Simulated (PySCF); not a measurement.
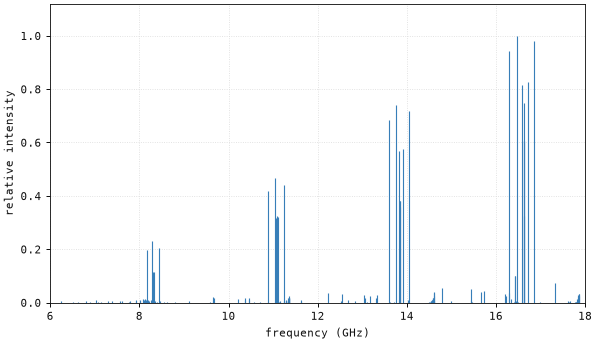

Simulated rotational absorption lines between 6 and 18 GHz at 3 K: rigid rotor with the equilibrium constants and dipole of one optimised conformer (PBE0-D3(BJ)/def2-SVP, PySCF 2.14.0), commonest isotopes; no centrifugal distortion, hyperfine structure, internal rotation or nuclear-spin weights; lines within 1 MHz of each other are summed.

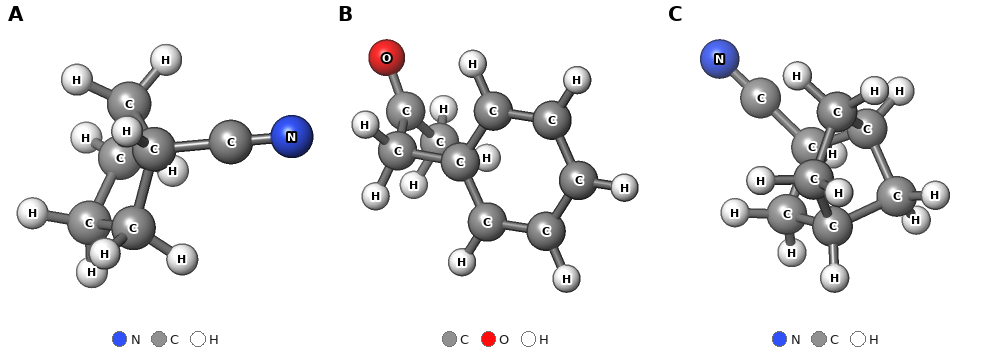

Which molecule gives this spectrum? Choose among the lettered structures.

Answer. Structure C, C₈H₁₁N, SMILES N#C[C@@H]1C[C@@H]2CC[C@H]1C2. Rotational constants A, B, C = 3.009, 1.431, 1.337 GHz, |μa|, |μb|, |μc| = 3.85, 1.21, 0.93 D.

Note: coarse grid, loose stop and no frequency check, small forces are noise and the end may be a saddle.

Run times: 3 timed runs behind this (PBE0-D3(BJ)/def2-SVP geometry optimisation; inputs of 16 to 20 atoms) needed 34 s to 2 min of wall time each, on one thread (processor not recorded).
